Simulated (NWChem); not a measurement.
**Single-point calculation, with input and output: CO**

- system: CO
- method: revPBE/6-31+G*, RKS (NWChem 7.3.0)

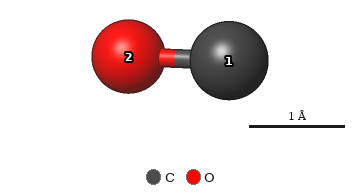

Figure 1. The input geometry (ball-and-stick view, seen at a tilt; atoms are numbered from 1 in the order of the input).

The input:
```
start mol
memory stack 880 mb heap 220 mb global 1100 mb

geometry units angstroms noautosym nocenter noautoz
 C    -3.773440    0.707810   -4.289680
 O    -2.948340    0.645420   -3.529940
 bqO     -1.204660    -0.644180    -0.317500
 bqSi    -0.966760     0.966020    -0.071200
 bqS      1.157740     1.133320     0.368600
 bqH     -0.499360    -1.293380    -0.258900
 bqH      1.513040    -0.161780     0.279000
end

basis spherical bse
 C library 6-31+G*
 O library 6-31+G*
 bqO library O 6-31+G*
 bqSi library Si 6-31+G*
 bqS library S 6-31+G*
 bqH library H 6-31+G*
end

dft
 xc revpbe cpbe96
 grid fine
 convergence energy 1e-08
 iterations 100
 mulliken
 print low
end

task dft energy
```

Hardware: 1 thread of Intel Xeon @ 2.50GHz (Skylake/Cascade Lake), 16 GiB of memory available, shared host.

Launch command:
```bash
nwchem mol.nw > mol.out
```

Output:
```
Northwest Computational Chemistry Package (NWChem) 7.3.0
             --------------------------------------------------------

           Job information
           ---------------

    nwchem branch   = 7.3.0
    use scalapack   = T
    input           = mol.nw
    prefix          = mol.
    data base       = ./mol.db
    status          = startup
    nproc           =        1

           Memory information
           ------------------

    heap     =     28835834 doubles =      220.0 Mbytes
    stack    =    115343359 doubles =      880.0 Mbytes
    global   =    144179200 doubles =     1100.0 Mbytes (distinct from heap & stack)
    total    =    288358393 doubles =     2200.0 Mbytes
    verify   = yes
    hardfail = no

           Directory information
           ---------------------

  0 permanent = .
  0 scratch   = .

                                NWChem Input Module
                                -------------------

 Scaling coordinates for geometry "geometry" by  1.889725989
 (inverse scale =  0.529177249)

                             Geometry "geometry" -> ""
                             -------------------------

 Output coordinates in angstroms (scale by  1.889725989 to convert to a.u.)

  No.       Tag          Charge          X              Y              Z
 ---- ---------------- ---------- -------------- -------------- --------------
    1 C                    6.0000    -3.77344000     0.70781000    -4.28968000
    2 O                    8.0000    -2.94834000     0.64542000    -3.52994000
    3 bqO                  0.0000    -1.20466000    -0.64418000    -0.31750000
    4 bqSi                 0.0000    -0.96676000     0.96602000    -0.07120000
    5 bqS                  0.0000     1.15774000     1.13332000     0.36860000
    6 bqH                  0.0000    -0.49936000    -1.29338000    -0.25890000
    7 bqH                  0.0000     1.51304000    -0.16178000     0.27900000

      Atomic Mass
      -----------

      C                 12.000000
      O                 15.994910

 Effective nuclear repulsion energy (a.u.)      22.6116420291

            Nuclear Dipole moment (a.u.)
            ----------------------------
        X                 Y               Z
 ---------------- ---------------- ----------------
   -87.3570435754    17.7827372923  -102.0028735212

            XYZ format geometry
            -------------------
     7
 geometry
 C                    -3.77344000     0.70781000    -4.28968000
 O                    -2.94834000     0.64542000    -3.52994000
 bqO                  -1.20466000    -0.64418000    -0.31750000
 bqSi                 -0.96676000     0.96602000    -0.07120000
 bqS                   1.15774000     1.13332000     0.36860000
 bqH                  -0.49936000    -1.29338000    -0.25890000
 bqH                   1.51304000    -0.16178000     0.27900000

 ==============================================================================
                                internuclear distances
 ------------------------------------------------------------------------------
       center one      |      center two      | atomic units |  angstroms
 ------------------------------------------------------------------------------
    2 O                |   1 C                |     2.12280  |     1.12334
    4 bqSi             |   3 bqO              |     3.11088  |     1.64621
    5 bqS              |   3 bqO              |     5.73530  |     3.03499
    5 bqS              |   4 bqSi             |     4.11202  |     2.17599
    6 bqH              |   3 bqO              |     1.81487  |     0.96039
    6 bqH              |   4 bqSi             |     4.37445  |     2.31486
    6 bqH              |   5 bqS              |     5.67818  |     3.00476
    7 bqH              |   3 bqO              |     5.33640  |     2.82390
    7 bqH              |   4 bqSi             |     5.19038  |     2.74663
    7 bqH              |   5 bqS              |     2.54345  |     1.34594
    7 bqH              |   6 bqH              |     4.47973  |     2.37057
 ------------------------------------------------------------------------------
                         number of included internuclear distances:         11
 ==============================================================================

 ==============================================================================
                                 internuclear angles
 ------------------------------------------------------------------------------
        center 1       |       center 2       |       center 3       |  degrees
 ------------------------------------------------------------------------------
    3 bqO              |   4 bqSi             |   5 bqS              |   104.27
    4 bqSi             |   3 bqO              |   6 bqH              |   123.09
    3 bqO              |   4 bqSi             |   7 bqH              |    75.40
    3 bqO              |   6 bqH              |   5 bqS              |    82.64
    3 bqO              |   7 bqH              |   5 bqS              |    85.66
    3 bqO              |   6 bqH              |   7 bqH              |   108.34
    3 bqO              |   4 bqSi             |   5 bqS              |   104.27
    4 bqSi             |   3 bqO              |   6 bqH              |   123.09
    3 bqO              |   4 bqSi             |   7 bqH              |    75.40
    5 bqS              |   4 bqSi             |   6 bqH              |    83.93
    4 bqSi             |   5 bqS              |   7 bqH              |    99.81
    4 bqSi             |   6 bqH              |   7 bqH              |    71.77
    5 bqS              |   4 bqSi             |   3 bqO              |   104.27
    5 bqS              |   6 bqH              |   3 bqO              |    82.64
    5 bqS              |   7 bqH              |   3 bqO              |    85.66
    5 bqS              |   4 bqSi             |   6 bqH              |    83.93
    4 bqSi             |   5 bqS              |   7 bqH              |    99.81
    5 bqS              |   7 bqH              |   6 bqH              |   104.50
    6 bqH              |   3 bqO              |   4 bqSi             |   123.09
    3 bqO              |   6 bqH              |   5 bqS              |    82.64
    3 bqO              |   6 bqH              |   7 bqH              |   108.34
    6 bqH              |   4 bqSi             |   5 bqS              |    83.93
    4 bqSi             |   6 bqH              |   7 bqH              |    71.77
    6 bqH              |   7 bqH              |   5 bqS              |   104.50
    7 bqH              |   4 bqSi             |   3 bqO              |    75.40
    3 bqO              |   7 bqH              |   5 bqS              |    85.66
    7 bqH              |   6 bqH              |   3 bqO              |   108.34
    7 bqH              |   5 bqS              |   4 bqSi             |    99.81
    7 bqH              |   6 bqH              |   4 bqSi             |    71.77
    5 bqS              |   7 bqH              |   6 bqH              |   104.50
 ------------------------------------------------------------------------------
                            number of included internuclear angles:         30
 ==============================================================================

                      Basis "ao basis" -> "" (spherical)
                      -----
  [basis functions not shown]

 Summary of "ao basis" -> "" (spherical)
 ------------------------------------------------------------------------------
       Tag                 Description            Shells   Functions and Types
 ---------------- ------------------------------  ------  ---------------------
 C                          6-31+G*                  8       18   4s3p1d
 O                          6-31+G*                  8       18   4s3p1d
 bqO                        6-31+G*                  8       18   4s3p1d
 bqSi                       6-31+G*                 10       22   5s4p1d
 bqS                        6-31+G*                 10       22   5s4p1d
 bqH                        6-31+G*                  2        2   2s

  pbe96 is a nonlocal functional; adding pw91lda local functional.

                                 NWChem DFT Module
                                 -----------------

  Caching 1-el integrals
   Time after variat. SCF:      0.4

     ---------------------------------------------
      Total Density - Mulliken Population Analysis
     ---------------------------------------------

    Atom       Charge   Shell Charges
 -----------   ------   -------------------------------------------------------
    1 C    6     5.53   2.00  0.82  1.23  0.93  0.35  0.10  0.04  0.07
    2 O    8     8.47   2.00  0.97  2.99  0.87  1.60 -0.02  0.03  0.02
    3 X    0     0.00   0.00  0.00  0.00 -0.00 -0.00  0.00  0.00 -0.00
    4 X    0     0.00  -0.00 -0.00  0.00 -0.00 -0.00  0.00  0.00  0.00 -0.00 -0.00
    5 X    0    -0.00  -0.00 -0.00 -0.00 -0.00  0.00  0.00 -0.00 -0.00 -0.00 -0.00
    6 X    0     0.00   0.00  0.00
    7 X    0     0.00  -0.00  0.00
   Time prior to 1st pass:      0.4

           Memory utilization after 1st SCF pass:
           Heap Space remaining (MW):        0.00                2018
          Stack Space remaining (MW):      115.34           115342612

   convergence    iter        energy       DeltaE   RMS-Dens  Diis-err    time
 ---------------- ----- ----------------- --------- --------- ---------  ------
 d= 0,ls=0.0,diis     1   -113.2303517977 -1.36D+02  1.16D-02  4.59D-01     3.2
 d= 0,ls=0.0,diis     2   -112.8336534392  3.97D-01  7.92D-03  4.59D+00     5.2
 d= 0,ls=0.0,diis     3   -113.2834728626 -4.50D-01  8.28D-04  1.51D-02     7.1
 d= 0,ls=0.0,diis     4   -113.2848540997 -1.38D-03  2.87D-04  1.92D-03     9.0
 d= 0,ls=0.0,diis     5   -113.2851011377 -2.47D-04  2.47D-05  1.10D-05    11.3
  Resetting Diis
 d= 0,ls=0.0,diis     6   -113.2851025343 -1.40D-06  2.26D-06  9.34D-08    13.6
 d= 0,ls=0.0,diis     7   -113.2851025453 -1.09D-08  1.26D-06  5.70D-09    15.8
 d= 0,ls=0.0,diis     8   -113.2851025401  5.15D-09  8.65D-07  5.93D-08    18.0

         Total DFT energy =     -113.285102540106
      One electron energy =     -198.339650299098
           Coulomb energy =       76.295876723393
    Exchange-Corr. energy =      -13.852970993509
 Nuclear repulsion energy =       22.611642029109

 Numeric. integr. density =       13.999999957504

     Total iterative time =     17.6s

     ---------------------------------------------
      Total Density - Mulliken Population Analysis
     ---------------------------------------------

    Atom       Charge   Shell Charges
 -----------   ------   -------------------------------------------------------
    1 C    6     5.92   2.00  0.82  1.61  0.91  0.34  0.13  0.04  0.07
    2 O    8     8.08   2.00  0.95  2.85  0.89  1.32 -0.01  0.04  0.03
    3 X    0     0.00   0.00  0.00  0.00 -0.00 -0.00 -0.00  0.00 -0.00
    4 X    0    -0.00  -0.00 -0.00  0.00 -0.00 -0.00  0.00  0.00  0.00 -0.00 -0.00
    5 X    0    -0.00  -0.00 -0.00 -0.00 -0.00  0.00  0.00 -0.00 -0.00 -0.00 -0.00
    6 X    0     0.00  -0.00  0.00
    7 X    0     0.00  -0.00  0.00

     -------------------------------------------
      Total Density - Lowdin Population Analysis
     -------------------------------------------

    Atom       Charge   Shell Charges
 -----------   ------   -------------------------------------------------------
    1 C    6     5.79   1.99  0.67  1.48  0.56  0.71  0.17  0.07  0.14
    2 O    8     8.20   1.99  0.84  2.66  0.60  1.50  0.21  0.33  0.06
    3 X    0     0.00   0.00  0.00  0.00  0.00  0.00  0.00  0.00  0.00
    4 X    0     0.01   0.00  0.00  0.00  0.00  0.00  0.00  0.00  0.00  0.01  0.00
    5 X    0     0.00   0.00  0.00  0.00  0.00  0.00  0.00  0.00  0.00  0.00  0.00
    6 X    0     0.00   0.00  0.00
    7 X    0     0.00   0.00  0.00

 Task  times  cpu:       18.0s     wall:       18.0s
 Total times  cpu:       18.0s     wall:       18.0s
```

Key numbers:

- outcome: converged
- total energy: −113.285103 hartree
- wall time: 19 s
- peak memory: 0.12 GiB
